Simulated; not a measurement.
# Run report: YbSi₂, single-point calculation

The run: single-point calculation of YbSi₂ (P6/mmm, 3 atoms in the cell). Method and program: DFT PBEsol, scalar-relativistic, plane waves, PAW, no spin polarisation.

The structure was built on a prototype by a generator; it need not be a known phase. Figures and captions count atoms from 1; the log counts them from 0 in places.

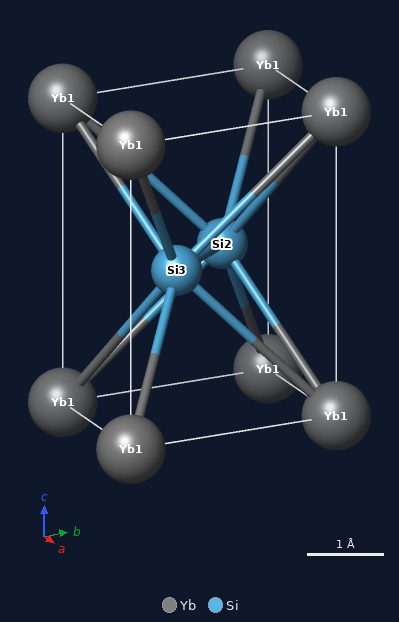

Figure 1. The input geometry (ball-and-stick view of the cell of the calculation, seen slightly off an axis; atoms are numbered from 1 in the order of the input).

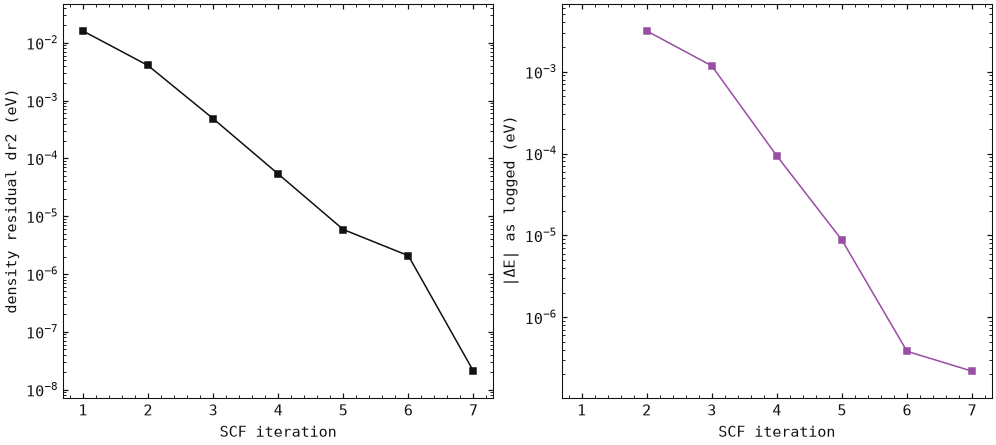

Figure 2. Convergence of the self-consistent field: density residual dr2 and size of the energy change against the SCF iteration. The residual falls at every step.

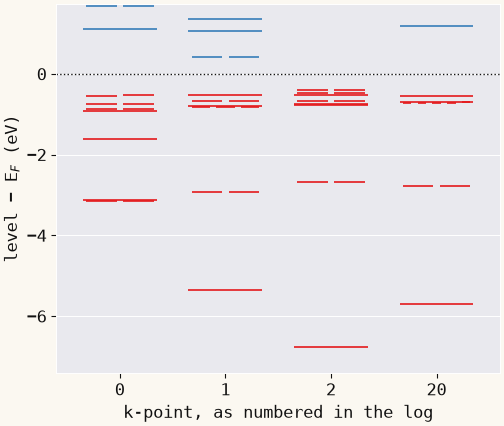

Figure 3. Kohn–Sham levels near the Fermi level (dotted) at the few k-points that the log prints; levels within 0.02 eV of each other stand side by side. The system is metallic on the full mesh.

The input that produced these results follows, with the program's output.

Input:
```yaml
crystal:
  lattice:
    - [3.7676623748, 0.0, 0.0]
    - [-1.8838311875, 3.2628913295, 0.0]
    - [0.0, 0.0, 4.0794818866]
  atoms:
    - { symbol: Yb, position: [0.0, 0.0, 0.0] }
    - { symbol: Si, position: [0.3333333333, 0.6666666667, 0.5] }
    - { symbol: Si, position: [0.6666666667, 0.3333333333, 0.5] }
basis:
  ecutwfc: 420
kpoints:
  mp_grid: { grid: [6, 6, 4] }
hamiltonian:
  xc: pbesol
scf:
  occupations: { method: gaussian, width: 0.1 }
output:
  forces: true
  stress: true
  eigenvalues: true
```

Launched with:
```bash
dft run input.yaml --threads 4 --pin off --max-ram 7168MiB --backend cpu --events-out ev --progress --plain --runs-dir out
```

What the program printed:
```
Engine: dft, aarch64-unknown-linux-gnu
Pseudopotentials: kind: paw
Pseudopotential: Yb, paw, valence charge 24, recommended cutoff 420 eV (normal), Yb.paw
Pseudopotential: Si, paw, valence charge 4, recommended cutoff 420 eV (normal), Si.paw
Functional definition: PBEsol
  exchange = pbesol_x
  correlation = pbesol_c
Crystal: 3 atoms, lattice volume = 50.151 Å³
Basis set: ecut = 420 eV, 985 PW (Γ), exchange–correlation on 54×54×60 points (8 copies of the dense FFT grid, shifted against one another)
Bands: 20, of which v1, the nominal top of the filled ones, is band 16 counted from 1 (15 counted from 0)
Symmetry: 24 space group operations
Space group: P6/mmm (ITA 191), of the structure as read, at distance tolerance 3.7e-5 Å
k-points: 21 of 144
Non-local potential: Yb, projectors of the file, l = 0: 3, l = 1: 2, l = 2: 2, l = 3: 3
Non-local potential: Si, projectors of the file, l = 0: 2, l = 1: 2, l = 2: 2
PAW form: soft (Blöchl's): semilocal exchange-correlation on the pseudo side does not see the compensation charge
PAW frozen core: Yb, regenerated for the run's functional, and the local potential with it (the file was generated under x = pbe(κ = 0.804, μ = 0.2195149727645171), c = pbe(β = 0.06672455060314922))
PAW frozen core: Si, regenerated for the run's functional, and the local potential with it (the file was generated under x = pbe(κ = 0.804, μ = 0.2195149727645171), c = pbe(β = 0.06672455060314922))
PAW one-centre angular grid: Yb, 590 points (default); XC on 64 Gauss nodes
PAW one-centre angular grid: Si, 110 points (default); XC on 64 Gauss nodes
Initial density: superposition of atomic densities (neutral atoms: chi_scale 0, normalization atom), corrected by the library's trained network
Initial wavefunctions: pseudopotential atomic-orbital guess
Functional: x = pbesol(κ = 0.804, μ = 0.12345679012345678), c = pbesol(β = 0.046)
SCF iter   1: F=—  HF=-14920.828301 eV  |F-HF|=—  |Δ(HF+E_count)|=         —  Δρ=3.45e-3  dr2=1.60e-2  ethr=1.77e-3  ⟨swp⟩=6.5  Hψ=2319  notcnv=0
preconditioner: auto → Resta (q_TF=auto, 2.531 Å⁻¹)  ε∞=9.9  [insulator: Δε(μ)=0.142 eV  Ē_g=9.618 eV  σ=0.100 eV  W_gap=0.68  n_scr=20 (ndim 8)  ℏωp=28.7 eV  f_vac=0.000  D(μ)=1.17/eV (n_scr^D=8)  ε∞_Penn≈9.9]
SCF iter   2: F=—  HF=-14920.825147 eV  |F-HF|=—  |Δ(HF+E_count)|=   3.15e-3  Δρ=1.94e-3  dr2=4.04e-3  ethr=5.00e-5  ⟨swp⟩=2.0  Hψ=804  notcnv=0
SCF iter   3: F=—  HF=-14920.823967 eV  |F-HF|=—  |Δ(HF+E_count)|=   1.18e-3  Δρ=7.97e-4  dr2=4.87e-4  ethr=1.26e-5  ⟨swp⟩=2.1  Hψ=672  notcnv=0
SCF iter   4: F=—  HF=-14920.823873 eV  |F-HF|=—  |Δ(HF+E_count)|=   9.35e-5  Δρ=2.68e-4  dr2=5.37e-5  ethr=1.52e-6  ⟨swp⟩=2.0  Hψ=668  notcnv=0
SCF iter   5: F=—  HF=-14920.823864 eV  |F-HF|=—  |Δ(HF+E_count)|=   8.76e-6  Δρ=1.07e-4  dr2=5.87e-6  ethr=1.68e-7  ⟨swp⟩=2.1  Hψ=678  notcnv=0
SCF iter   6: F=—  HF=-14920.823865 eV  |F-HF|=—  |Δ(HF+E_count)|=   3.83e-7  Δρ=6.28e-5  dr2=2.07e-6  ethr=1.84e-8  ⟨swp⟩=2.2  Hψ=693  notcnv=0
SCF iter   7: F=-14920.823864 eV  HF=-14920.823864 eV  |F-HF|=4.26e-8  |Δ(HF+E_count)|=   2.19e-7  Δρ=5.79e-6  dr2=2.08e-8  ethr=3.13e-10  ⟨swp⟩=6.1  Hψ=2549  notcnv=0
SCF 1 converged in 7 iterations: F = -14920.823864 eV  dr2 = 2.08e-8
  greatest PAW one-centre occupation: 0.997 electrons in one spin orbital (limit 2), on the Yb atom at site 0 (counted from 0), in its partial waves of l = 0
SCF converged after 7 iterations
Free energy (F): -14920.823864 eV
Harris-Foulkes:  -14920.823864 eV  (|F-HF|=4.26e-8)
Internal energy: -14920.817828 eV  (E = F + TS)
E sigma→0 (E₀):  -14920.820846 eV
Entropy (-TS):   -0.006036 eV (-2.012 meV/atom)
Fermi energy:    13.966054 eV
--- Per-component energies (eV) ---
  E_band       = 135.444901
  E_kinetic    = 455.199534
  E_local      = -6306.363813  (includes V_loc(G=0)·N_el)
  E_nonlocal   = 591.393068
  E_hartree    = 2790.220453
  E_xc         = -280.575125
  E_vxc        = -308.412780  (∫ρ·V_xc dr)
  E_paw        = -8226.331138  (= ΣΔE_a)
  E_vpaw       = 123.197353  (= ΣTr[D̂ρ^β])
  E_aug_tail   = 0.000014  (compensation charges beyond the density's cutoff)
  E_ewald      = -3945.553137
  E_core_change = 1.192315  (= ΣΔE_core)
  E_smearing   = -0.006036  (= −TS)
  E_closure    = -0.000000  (closes the sum)
  Σ components = -14920.823864   (vs F -14920.823864, Δ=0.00e0)
--- Forces (eV/Å), atoms counted from 1 ---
  atom   1  Yb    -0.00000000     0.00000000     0.00000000
  atom   2  Si    -0.00000000     0.00000000     0.00000000
  atom   3  Si     0.00000000    -0.00000000     0.00000000
  max |Σ_I F_I| component: 3.70e-17 eV/Å
--- Stress (GPa, compression-positive) ---
       19.680120       0.000000       0.000000
       -0.000000      19.680120       0.000000
        0.000000       0.000000      -3.340029
  P = ⅓ Tr σ = 12.0067 GPa (120.067 kbar)
--- Band table (eV; the first three rows and the last of 21) ---
  k-point 0: bands = ["-37.4180", "-9.8674", "-9.5918", "-9.5918", "0.7588", "10.8196", "10.8196", "10.8453", "12.3551", "13.0516", "13.0916", "13.0916", "13.2089", "13.2089", "13.4278", "13.4453", "15.0777", "15.6476", "15.6477", "18.0458"]
  k-point 1: bands = ["-37.4171", "-9.9456", "-9.5866", "-9.5866", "1.2403", "8.6061", "11.0347", "11.0347", "13.1328", "13.1328", "13.1419", "13.1597", "13.2990", "13.2990", "13.4454", "14.3789", "14.3789", "15.0364", "15.3282", "17.0002"]
  k-point 2: bands = ["-37.4161", "-10.0214", "-9.5813", "-9.5813", "1.8378", "7.2044", "11.2823", "11.2823", "13.1820", "13.2272", "13.2851", "13.2851", "13.4456", "13.4844", "13.4844", "13.5587", "13.5587", "15.7230", "15.7230", "15.7418"]
  k-point 20: bands = ["-37.4057", "-9.9199", "-9.7639", "-9.7639", "4.5162", "4.5162", "8.2758", "11.1885", "11.1885", "13.2478", "13.2478", "13.2553", "13.2553", "13.2583", "13.2736", "13.4149", "15.1507", "18.4307", "18.4307", "18.5686"]
```

Results in brief:

```json
{"quantity": "outcome", "value": "converged"}
{"quantity": "space group (tolerance 0.01 Å)", "value": "P6/mmm (191)"}
{"quantity": "electrons treated", "value": "32"}
{"quantity": "free energy", "value": "−14920.8239 eV"}
{"quantity": "Fermi energy", "value": "13.966 eV"}
{"quantity": "gap on the k-point mesh", "value": "none (metallic)"}
{"quantity": "pressure", "value": "12.01 GPa"}
{"quantity": "largest force (length of the vector)", "value": "under 0.001 eV/Å"}
{"quantity": "hardware", "value": "4 threads of Arm Neoverse V1, 24 GiB of memory available, shared host"}
{"quantity": "wall time", "value": "0.76 s (CPU time 2.1 s)"}
{"quantity": "peak memory", "value": "0.33 GiB"}
```
